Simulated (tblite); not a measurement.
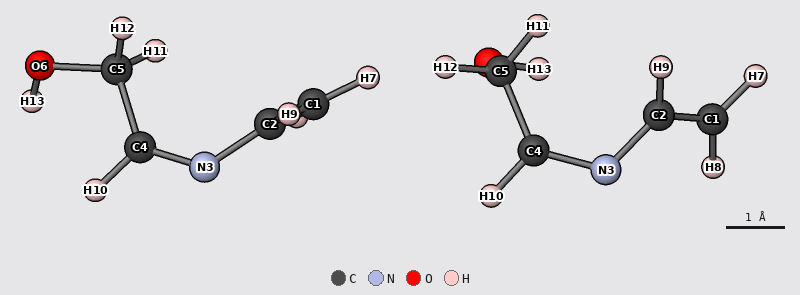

Two geometries of C₄H₇NO, drawn at one scale. One is the start of a relaxation, the other its converged end. Style: ball-and-stick. Shown at a tilt.

Level of theory: tblite 0.8.0, GFN2-xTB geometry optimisation, gas phase. 

Question: Which geometry has the lower energy?

Answer: The left one is the relaxed one. After 189 geometry steps the energy has fallen by 7.11 kcal/mol. The atom that moves furthest after the best rigid fit is H13 (1.97 Å). Largest moves by element: H 1.97 Å, O 1.00 Å, C 0.55 Å, N 0.16 Å. Among the contacts that change: N3–C4 1.308 → 1.253 Å, C2–N3 1.347 → 1.374 Å, C4–C5 1.526 → 1.508 Å, C2–H9 1.102 → 1.084 Å. Bond angles that change, for instance: C2–N3–C4 118.6° → 127.7°, N3–C2–H9 118.2° → 112.3°, C4–C5–O6 108.7° → 113.4°. Groups turn about C4–C5 by about 85°, C2–N3 by about 50°.
